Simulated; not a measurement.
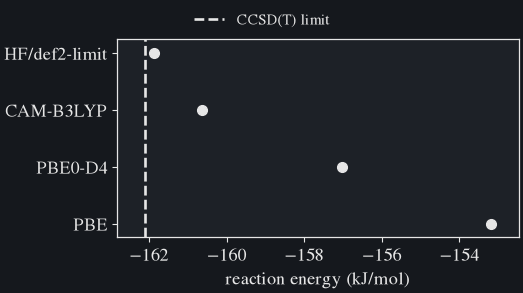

Electronic reaction energy of CH₆ClNSi (NC[SiH2]Cl) → CH₆ClNSi (C[SiH](N)Cl) (SMILES in brackets) at several levels (functionals in def2-TZVPP unless a basis is named), isolated molecules at PBE0-D4 triple-zeta geometries, minima by their frequencies, no zero-point or thermal terms. The line is frozen-core CCSD(T) at the basis limit (MP2 extrapolated from triple and quadruple zeta, plus CCSD(T) less MP2 in a smaller set). No dispersion term is added to CAM-B3LYP and PBE.

### What range do the values span, the line included?

From −162.1 kJ/mol (CCSD(T) limit) to −153.2 kJ/mol (PBE).

### What do zero-point energy and temperature add?

Zero-point change 0.2 kJ/mol; at 298.15 K and 1 bar the CCSD(T) limit plus thermal terms gives an enthalpy of reaction of −160.5 and a free energy of −162.2 kJ/mol (harmonic PBE0-D4 modes, ideal gas).

Known limits of this run: one conformer of each flexible molecule.
